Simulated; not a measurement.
## Electronic structure of ClF2HSi in real space

| atom | x (Å) | y (Å) | z (Å) |
| --- | --- | --- | --- |
| Si | -0.0209 | 0.0367 | 0.0100 |
| Cl | 0.0046 | -0.0079 | 2.1487 |
| F | 1.5618 | -0.0171 | -0.5372 |
| H | -0.7173 | 1.2430 | -0.4992 |
| F | -0.7655 | -1.3607 | -0.5375 |

Level of theory: RKS r2SCAN-D4/6-31G.

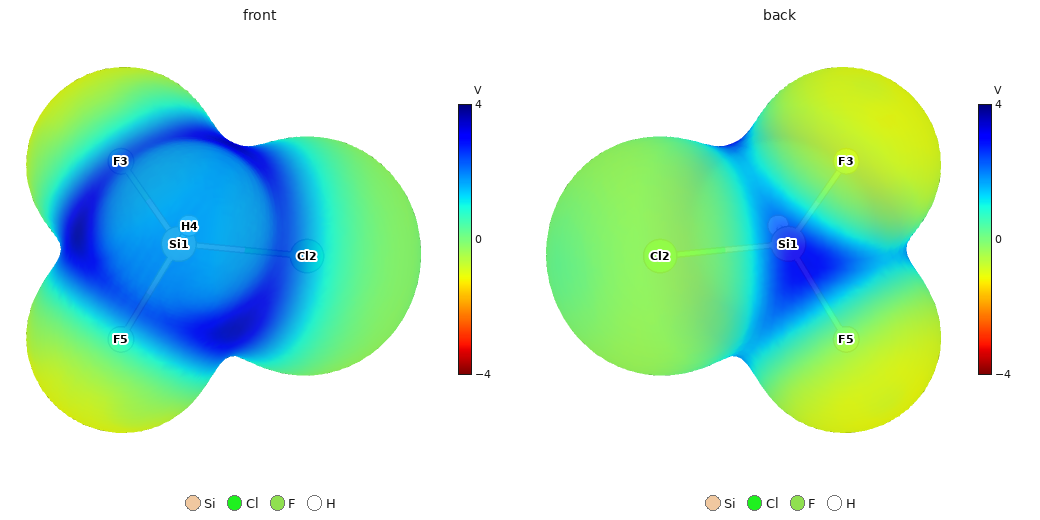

Figure 1. The molecular electrostatic potential painted on the density surface at 0.004 e/bohr³, seen from the front and from behind; red is negative and blue positive.

> Where is the surface potential most negative and most positive?

The most negative region (about −1.1 V, or −25 kcal/mol for a unit charge) lies over F3 and F5, the most positive (about +3.5 V, or +81 kcal/mol for a unit charge) over Si1.

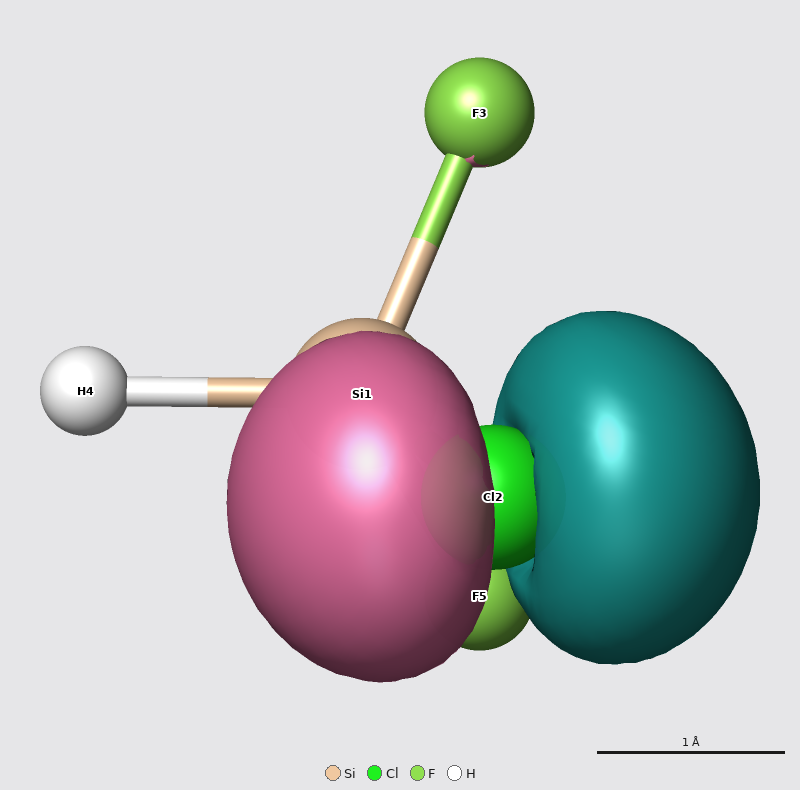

Figure 2. The HOMO at ±0.2 Å⁻³ᐟ² (teal and pink are the two phases), seen at an oblique angle.

> Where does this orbital lie, and at what energy?

Its weight (Hirshfeld) is mainly on Cl2 (about 90 %); largely a lone pair of Cl2. Its energy is −8.96 eV.

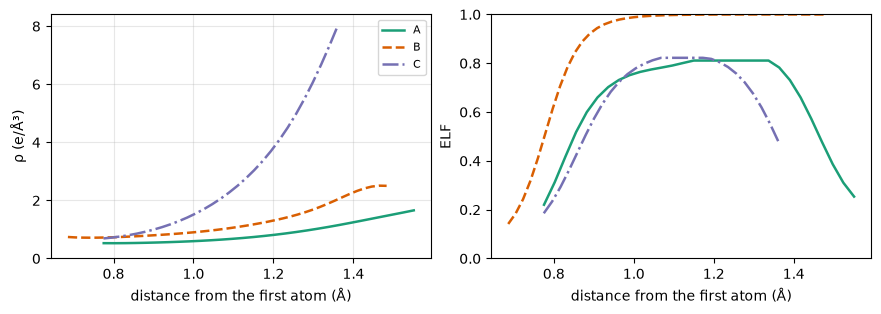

Figure 3. Total electron density and ELF along straight lines between neighbouring atoms. The curves leave out the atomic cores.

> Which curve belongs to which contact (Si–Cl, Si–F and Si–H)? The first atom named is at distance zero.

Curve A: Si–Cl (2.14 Å): ρ at the midpoint is about 0.65 e/Å³, with its minimum of 0.53 e/Å³ about 0.8 Å from Si; the ELF peaks at about 0.80 between the atoms; a shared but strongly polarised pair. Curve B: Si–H (1.48 Å): ρ is about 0.72 e/Å³ halfway; the ELF climbs to about 1 towards the hydrogen, as it does in any bond to H. Curve C: Si–F (1.68 Å): the density is about 0.8 e/Å³ at the midpoint; the ELF peaks at about 0.80 in the valence shell of F, 0.6 Å from its nucleus, and is about 0.35 at the midpoint.

Run time: the r2SCAN-D4/6-31G relaxation behind this (5 atoms in its input) took 14 s of wall time on one thread of Arm Neoverse V2, with a peak memory of 0.14 GiB. Command: `dft run input.yaml --threads 1 --pin off --max-ram 2048MiB --backend cpu --events-out ev --progress --plain --runs-dir out`. The host was shared, so the time is rough. The program was a development build.
